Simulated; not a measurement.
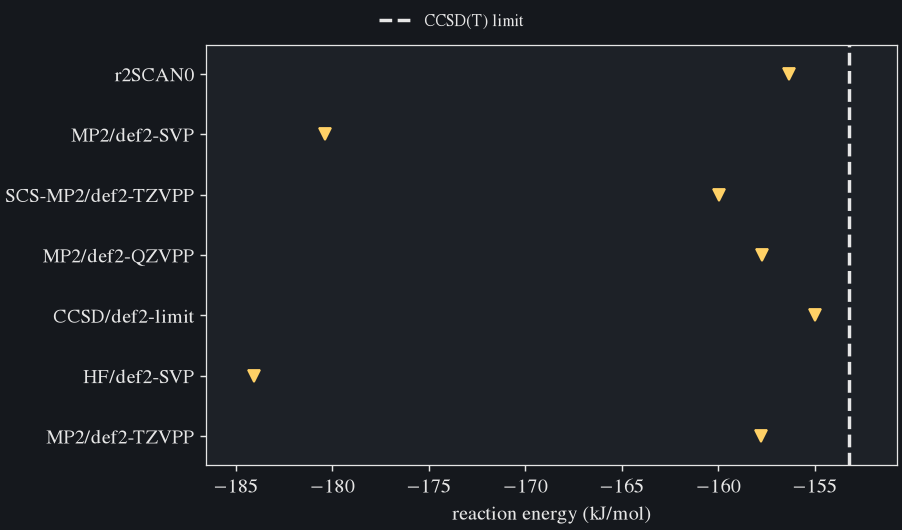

Electronic reaction energy of BSiH₂Cl₃ (B[Si](Cl)(Cl)Cl) + AlHOCl₂ ([OH][Al]([Cl])[Cl]) → AlBH₂OCl₂ (B[O][Al]([Cl])[Cl]) + SiHCl₃ (Cl[SiH](Cl)Cl) (SMILES in brackets) at several levels (functionals in def2-TZVPP unless a basis is named), isolated molecules at PBE0-D4 triple-zeta geometries, minima by their frequencies, no zero-point or thermal terms. The line is frozen-core CCSD(T) at the basis limit (MP2 extrapolated from triple and quadruple zeta, plus CCSD(T) less MP2 in a smaller set). The distance of MP2/def2-SVP, SCS-MP2/def2-TZVPP, MP2/def2-QZVPP, HF/def2-SVP and MP2/def2-TZVPP to the limit includes basis error.

Which level comes closest to the line (CCSD(T) limit), and which misses most?

Closest CCSD/def2-limit (−155.0 kJ/mol), against −153.2 kJ/mol; farthest HF/def2-SVP (−184.1 kJ/mol).

What do zero-point energy and temperature add?

Zero-point change 0.2 kJ/mol; at 298.15 K and 1 bar the CCSD(T) limit plus thermal terms gives an enthalpy of reaction of −154.3 and a free energy of −150.0 kJ/mol (harmonic PBE0-D4 modes, ideal gas).

Note: one conformer of each flexible molecule.
